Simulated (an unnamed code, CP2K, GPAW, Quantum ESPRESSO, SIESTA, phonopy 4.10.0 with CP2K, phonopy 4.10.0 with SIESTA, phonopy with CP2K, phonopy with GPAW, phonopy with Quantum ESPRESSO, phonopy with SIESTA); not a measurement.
# KSrCl3 (Pm-3m): modes at Γ in several programs, part 4 of 4

Wanted: relaxed cell and Γ modes of KSrCl3 (Pm-3m), from more than one program.

unnamed code; DFT PBEsol, scalar-relativistic, plane waves, PAW (first level; the others are named where they enter).

So far, highest optical zone-centre mode (no LO-TO term) (cm⁻¹): step 6 (linear response in the unnamed code, PBEsol) 250; step 8 (from forces to phonons, Quantum ESPRESSO PBEsol) 250; step 12 (force constants by phonopy, GPAW LDA (own cell)) 278.

The structure was built from a prototype and need not be the compound's stable phase.

### Step 16. From forces to phonons, SIESTA PBEsol DZP (own cell)

Level of this step: DFT PBEsol, numerical atomic orbitals (DZP), PseudoDojo norm-conserving pseudopotentials converted to PSML (phonopy 4.10.0 with SIESTA).

The input, phonons.py:

```python
import numpy as np
import phonopy

ph = phonopy.load('phonopy_disp.yaml', produce_fc=False, is_nac=False)
f = np.load('forces.npy')
ph.forces = f - f.mean(axis=1, keepdims=True)
ph.produce_force_constants()
ph.symmetrize_force_constants()
ph.run_qpoints([[0, 0, 0]])
print('THz', np.round(ph.qpoints.frequencies[0], 3))
ph.set_irreps([0, 0, 0], degeneracy_tolerance=0.05)
ph.show_irreps()
```

Command:

```sh
$ python phonons.py
```

The program printed:

```text
THz [-2.125 -2.125 -2.125 -1.435 -1.435 -1.435 -0.    -0.     0.     2.225
  2.225  2.225  8.347  8.347  8.347]

-------------------------------
  Irreducible representations
-------------------------------
q-point: [0. 0. 0.]
Point group: m-3m
Point group at q-point: m-3m

Original rotation matrices:

     1         2         3         4         5         6
 --------  --------  --------  --------  --------  --------
  1  0  0  -1  0  0   0 -1  0   0  1  0  -1  0  0   1  0  0
  0  1  0   0 -1  0   1  0  0  -1  0  0   0 -1  0   0  1  0
  0  0  1   0  0 -1   0  0  1   0  0 -1   0  0  1   0  0 -1

     7         8         9        10        11        12
 --------  --------  --------  --------  --------  --------
[...]
13        14        15        16        17        18
 --------  --------  --------  --------  --------  --------
[...]
37        38        39        40        41        42
[...]
43        44        45        46        47        48
[...]
Transformation matrix:

 1.000  0.000  0.000
 0.000  1.000  0.000
[...]
C2        sgd       C3        S6        C4        S4
[...]
C3        S6        C2        sgd       C3        S6
[...]
C4        S4        C3        S6        C4        S4
[...]
C3        S6        C2        sgd       C3        S6
 --------  --------  --------  --------  --------  --------
[...]
C2        sgd       C3        S6        C4        S4
 --------  --------  --------  --------  --------  --------
[...]
0  0 -1   0  0  1   0  0 -1   0  0  1   0  0 -1   0  0  1
  0 -1  0   0  1  0  -1  0  0   1  0  0   0  1  0   0 -1  0

Character table:

  1 (  -2.125): T1u
    ( 3,   0.0) ( 3, 180.0) ( 1,   0.0) ( 1, 180.0) ( 1, 180.0) ( 1,   0.0)
    ( 1,   0.0) ( 1, 180.0) ( 1, 180.0) ( 1,   0.0) ( 1, 180.0) ( 1,   0.0)
    ( 1, 180.0) ( 1,   0.0) ( 1, 180.0) ( 1,   0.0) ( 0,   0.0) ( 0,   0.0)
[...]
4 (  -1.435): T2u
[...]
7 (  -0.000): T1u
[...]
10 (   2.225): T1u
[...]
13 (   8.347): T1u
[...]
( 0,   0.0) ( 0,   0.0) ( 1, 180.0) ( 1,   0.0) ( 0,   0.0) ( 0,   0.0)
    ( 1, 180.0) ( 1,   0.0) ( 0,   0.0) ( 0,   0.0) ( 1,   0.0) ( 1, 180.0)
```

Worked out from the results:

* highest optical zone-centre mode (no LO-TO term): 278.4 cm⁻¹
* lowest optical zone-centre mode: -70.89 cm⁻¹

No LO-TO term; unit eigenvectors of the mass-weighted matrix. Modes at Γ, with each element's share of the kinetic energy (negative means imaginary):

```
mode  frequency (cm⁻¹)  symmetry  K %  Sr %  Cl %
   1             -70.9       T1u   63     0    37
   2             -70.9       T1u   63     0    37
   3             -70.9       T1u   63     0    37
   4             -47.9       T2u    0     0   100
   5             -47.9       T2u    0     0   100
   6             -47.9       T2u    0     0   100
   7               0.0       T1u   17    38    46
   8               0.0       T1u   17    38    46
   9               0.0       T1u   17    38    46
  10              74.2       T1u   21    37    42
  11              74.2       T1u   21    37    42
  12              74.2       T1u   21    37    42
  13             278.4       T1u    0    25    75
  14             278.4       T1u    0    25    75
  15             278.4       T1u    0    25    75
```

The highest optical mode goes from 250 cm⁻¹ in the first level to 278 cm⁻¹, in a cell 9.0 % larger.

### Step 17. The two compared: unnamed-code PBEsol and SIESTA PBEsol DZP (own cell)

Numbers from this step:

* root-mean-square difference: 16.11 cm⁻¹
* largest difference: 28.3 cm⁻¹

Optical modes, paired by symmetry label. Frequencies side by side, by row:

```
q (reciprocal lattice)  mode  unnamed PBEsol (cm⁻¹)  SIESTA PBEsol DZP (own cell) (cm⁻¹)
                 0 0 0     1                 -65.8                                -70.9
                 0 0 0     2                 -65.8                                -70.9
                 0 0 0     3                 -65.8                                -70.9
                 0 0 0     4                 -33.5                                -47.9
                 0 0 0     5                 -33.5                                -47.9
                 0 0 0     6                 -33.5                                -47.9
                 0 0 0    10                    76                                 74.2
                 0 0 0    11                    76                                 74.2
                 0 0 0    12                    76                                 74.2
                 0 0 0    13                 250.1                                278.4
                 0 0 0    14                 250.1                                278.4
                 0 0 0    15                 250.1                                278.4
```

The largest difference on the solved modes is 28.3 cm⁻¹, 11 % of the first level's highest frequency, on a mode that goes from 250 to 278 cm⁻¹.

### Step 18. Forces on displaced atoms, CP2K GFN1-xTB

Extended tight binding keeps a minimal basis and fitted matrix elements, to save cost against DFT; its parameters were fitted to molecules.

This step: GFN1-xTB tight binding, periodic (CP2K 2026.2).

The input, forces.py:

```python
import os
import numpy as np
from ase.io import read, write
from ase.calculators.cp2k import CP2K
from glob import glob

INP = '''&FORCE_EVAL
 &DFT
  &QS
   METHOD xTB
   EPS_DEFAULT 1E-12
   &XTB
    GFN_TYPE 1
    DO_EWALD T
    CHECK_ATOMIC_CHARGES F
   &END
  &END
  &POISSON
   &EWALD
    EWALD_TYPE SPME
    ALPHA 1.0
    GMAX 75
   &END
  &END
  &KPOINTS
   SCHEME MONKHORST-PACK 4 4 4
   GAMMA_CENTERED T
  &END
  &SCF
   EPS_SCF 1E-6
   SCF_GUESS ATOMIC
   ADDED_MOS 10
   &DIAGONALIZATION
   &END
   &MIXING
    METHOD BROYDEN_MIXING
    ALPHA 0.2
    NBUFFER 10
   &END
   &SMEAR
    METHOD FERMI_DIRAC
    ELECTRONIC_TEMPERATURE 300
   &END
  &END
 &END
&END'''

def calculator(label):
    return CP2K(command='mpirun -n 2 cp2k.psmp -s', label=label, xc=None, basis_set=None, basis_set_file=None, potential_file=None,
                pseudo_potential=None, cutoff=None, max_scf=200, poisson_solver=None, stress_tensor=False, print_level='MEDIUM', inp=INP)

forces = []
for name in sorted(glob('POSCAR-*')):
    atoms = read(name, format='vasp')
    atoms.calc = calculator(name.replace('POSCAR', 'disp'))
    forces.append(atoms.get_forces())
    print(name, 'energy', round(atoms.get_potential_energy(), 6), 'eV  largest force', round(float(abs(forces[-1]).max()), 5), 'eV/A', flush=True)
    atoms.calc.close()
np.save('forces.npy', np.array(forces))
```

The input, POSCAR:

```
K  Sr Cl
 1.0000000000000000
     5.5843967302675024    0.0000000000000000    0.0000000000000000
     0.0000000000000000    5.5843967302675024    0.0000000000000000
     0.0000000000000000    0.0000000000000000    5.5843967302675024
 K   Sr  Cl 
   1   1   3
Direct
  0.0000000000000000  0.0000000000000000 -0.0000000000000000
  0.5000000000000000  0.5000000000000000  0.5000000000000000
  0.5000000000000000  0.5000000000000000  0.0000000000000000
  0.5000000000000000 -0.0000000000000000  0.5000000000000000
 -0.0000000000000000  0.5000000000000000  0.5000000000000000
```

The input, displace.py:

```python
import phonopy
from phonopy.interface.calculator import read_crystal_structure, write_supercells_with_displacements

cell, info = read_crystal_structure('POSCAR', interface_mode='vasp')
ph = phonopy.Phonopy(cell, supercell_matrix=[1, 1, 1], primitive_matrix='P')
ph.generate_displacements(distance=0.03)
write_supercells_with_displacements('vasp', ph.supercell, ph.supercells_with_displacements)
ph.save('phonopy_disp.yaml')
print(len(ph.supercells_with_displacements), 'displaced supercells of', len(ph.supercell), 'atoms')
```

Command:

```sh
$ python displace.py
$ python forces.py
```

The program printed:

```text
POSCAR-001 energy -382.338638 eV  largest force 0.0147 eV/A
POSCAR-002 energy -382.337897 eV  largest force 0.05608 eV/A
POSCAR-003 energy -382.337779 eV  largest force 0.06506 eV/A
```

Numbers from this step:

```yaml
net_force_left_over_by_displaced_cell: 0, 0, 0 eV/Å
```

The largest force components lie between 0.015 and 0.065 eV/Å.

### Step 19. Force constants by phonopy, CP2K GFN1-xTB

phonons.py is that of step 16.

Command:

```sh
$ python phonons.py
```

The program printed:

```text
THz [-2.065 -2.065 -2.065 -0.729 -0.729 -0.729 -0.     0.     0.     0.402
  0.402  0.402  5.049  5.049  5.049]

-------------------------------
  Irreducible representations
-------------------------------
q-point: [0. 0. 0.]
Point group: m-3m
Point group at q-point: m-3m

Original rotation matrices:

     1         2         3         4         5         6
 --------  --------  --------  --------  --------  --------
  1  0  0  -1  0  0   0 -1  0   0  1  0  -1  0  0   1  0  0
  0  1  0   0 -1  0   1  0  0  -1  0  0   0 -1  0   0  1  0
  0  0  1   0  0 -1   0  0  1   0  0 -1   0  0  1   0  0 -1

     7         8         9        10        11        12
 --------  --------  --------  --------  --------  --------
[...]
13        14        15        16        17        18
 --------  --------  --------  --------  --------  --------
[...]
37        38        39        40        41        42
[...]
43        44        45        46        47        48
[...]
Transformation matrix:

 1.000  0.000  0.000
 0.000  1.000  0.000
[...]
C2        sgd       C3        S6        C4        S4
[...]
C3        S6        C2        sgd       C3        S6
[...]
C4        S4        C3        S6        C4        S4
[...]
C3        S6        C2        sgd       C3        S6
 --------  --------  --------  --------  --------  --------
[...]
C2        sgd       C3        S6        C4        S4
 --------  --------  --------  --------  --------  --------
[...]
0  0 -1   0  0  1   0  0 -1   0  0  1   0  0 -1   0  0  1
  0 -1  0   0  1  0  -1  0  0   1  0  0   0  1  0   0 -1  0

Character table:

  1 (  -2.065): T1u
    ( 3,   0.0) ( 3, 180.0) ( 1,   0.0) ( 1, 180.0) ( 1, 180.0) ( 1,   0.0)
    ( 1,   0.0) ( 1, 180.0) ( 1, 180.0) ( 1,   0.0) ( 1, 180.0) ( 1,   0.0)
    ( 1, 180.0) ( 1,   0.0) ( 1, 180.0) ( 1,   0.0) ( 0,   0.0) ( 0,   0.0)
[...]
4 (  -0.729): T2u
[...]
7 (  -0.000): T1u
[...]
10 (   0.402): T1u
[...]
13 (   5.049): T1u
[...]
( 0,   0.0) ( 0,   0.0) ( 1, 180.0) ( 1,   0.0) ( 0,   0.0) ( 0,   0.0)
    ( 1, 180.0) ( 1,   0.0) ( 0,   0.0) ( 0,   0.0) ( 1,   0.0) ( 1, 180.0)
```

Worked out from the results:

```yaml
highest_optical_zone_centre_mode_no_lo_to_term: 168.4 cm⁻¹
lowest_optical_zone_centre_mode: -68.87 cm⁻¹
```

No LO-TO term; unit eigenvectors of the mass-weighted matrix. The modes at Γ (shares of kinetic energy by element, %) (negative means imaginary):

```
mode  frequency (cm⁻¹)  symmetry  K %  Sr %  Cl %
   1             -68.9       T1u   75     1    24
   2             -68.9       T1u   75     1    24
   3             -68.9       T1u   75     1    24
   4             -24.3       T2u    0     0   100
   5             -24.3       T2u    0     0   100
   6             -24.3       T2u    0     0   100
   7               0.0       T1u   17    38    46
   8               0.0       T1u   17    38    46
   9               0.0       T1u   17    38    46
  10              13.4       T1u    8    49    43
  11              13.4       T1u    8    49    43
  12              13.4       T1u    7    49    43
  13             168.4       T1u    0    12    87
  14             168.4       T1u    0    12    87
  15             168.4       T1u    0    12    87
```

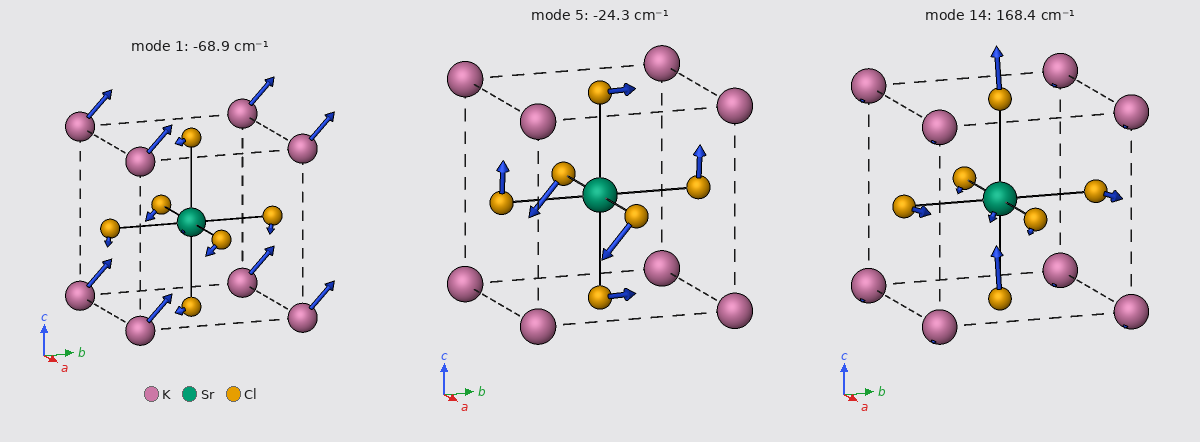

Displacement patterns of modes 1, 5 and 14 at Γ; arrows are exaggerated. Some periodic images of atoms are drawn too.

The highest optical mode goes from 250 cm⁻¹ in the first level to 168 cm⁻¹ in the same cell, which was relaxed with PBEsol and not with GFN1-xTB.

### Step 20. Side by side: unnamed-code PBEsol and CP2K GFN1-xTB

Worked out from the results:

- root-mean-square difference: 51.69 cm⁻¹
- largest difference: 81.7 cm⁻¹

Optical modes, paired by symmetry label. Frequencies side by side, by row:

```csv
q (reciprocal lattice),mode,unnamed-code PBEsol (cm⁻¹),CP2K GFN1-xTB (cm⁻¹)
0 0 0,1,-65.8,-68.9
0 0 0,2,-65.8,-68.9
0 0 0,3,-65.8,-68.9
0 0 0,4,-33.5,-24.3
0 0 0,5,-33.5,-24.3
0 0 0,6,-33.5,-24.3
0 0 0,10,76,13.4
0 0 0,11,76,13.4
0 0 0,12,76,13.4
0 0 0,13,250.1,168.4
0 0 0,14,250.1,168.4
0 0 0,15,250.1,168.4
```

The largest difference on the solved modes is 81.7 cm⁻¹, 33 % of the first level's highest frequency, on a mode that goes from 250 to 168 cm⁻¹.

### Step 21. All levels side by side

Results are set side by side.

Optical modes at the zone centre, no LO-TO term. Levels:

```
                                level  volume (Å³/atom)  highest (cm⁻¹)  median (cm⁻¹)  lowest optical (cm⁻¹)  imaginary modes  CPU time (s)
                       unnamed PBEsol             34.83           250.1           21.2                  -65.8                6         115.1
Quantum ESPRESSO PBEsol PseudoDojo 66             34.83           250.2           21.3                  -65.9                6             -
              GPAW LDA 600 (own cell)             33.16             278           10.6                  -75.1                6             -
         SIESTA PBEsol DZP (own cell)             37.96           278.4           13.2                  -70.9                6             -
                        CP2K GFN1-xTB             34.83           168.4           -5.5                  -68.9                6             -
```

The highest mode spans 168.4 to 278.4 cm⁻¹ over the rows.

### Step 22. What came out

* space group after relaxation: Pm-3m
* volume per atom: 34.8 Å³
* gap on the k-mesh: 4.46 eV
* highest and lowest optical mode, unnamed-code PBEsol: 250 and -66 cm⁻¹
* highest and lowest optical mode, Quantum ESPRESSO PBEsol PseudoDojo 66: 250 and -66 cm⁻¹
* highest and lowest optical mode, GPAW LDA 600 (own cell): 278 and -75 cm⁻¹
* highest and lowest optical mode, SIESTA PBEsol DZP (own cell): 278 and -71 cm⁻¹
* highest and lowest optical mode, CP2K GFN1-xTB: 168 and -69 cm⁻¹
* highest optical zone-centre mode (no LO-TO term) (first level): 250.1 cm⁻¹

**Reading.** With unnamed-code PBEsol the optical modes of KSrCl3 at the zone centre run from 66i to 250 cm⁻¹, so the structure is a saddle point at this level. Without the LO-TO term the highest polar mode is the transverse one. In the first level's cell, Quantum ESPRESSO PBEsol PseudoDojo 66 misses unnamed-code PBEsol by 0.032 %, and CP2K GFN1-xTB, the farthest, misses it by 21 % of its highest frequency (root mean square). Each in its own relaxed cell, SIESTA PBEsol DZP misses unnamed-code PBEsol by 6.4 %, and GPAW LDA 600, the farthest, misses it by 6.7 % of its highest frequency (root mean square). Of the further levels GPAW LDA 600 (own cell) and SIESTA PBEsol DZP (own cell) stand closest, 1.3 % apart by the same measure, nearer to each other than either is to the first; both take finite shifts, while the first is linear response. Imaginary modes count as negative numbers here; near zero a small change of the force constants moves a frequency far, so these shares overstate differences in soft modes and another measure could rank the levels otherwise. Where modes are paired by rank, a crossing of modes can hide larger changes than these shares show. Every level has imaginary modes at the zone centre, so this structure is a saddle point. No LO-TO term was added to the displaced-cell results, so polar modes near Γ lack their splitting. Fitted and semiempirical models are trusted only near the systems that they were fitted to. These are harmonic frequencies at zero temperature: anharmonic shifts and linewidths and thermal expansion are left out. The structure is a hypothetical one, built on a prototype.

[Host names and launcher messages were left out of these logs when they were recorded.]

[Logs are printed without paths, hosts, clocks, repeated set-up lines and the standing remarks that a program may print on its own settings, such as how far it seeks lower states.]

[Hosts, paths, dates, database ids (printed as entryN), source tags and the programs' standing remarks are cut or masked in the printed files.]

[This study's Quantum ESPRESSO runs used version 7.5.]
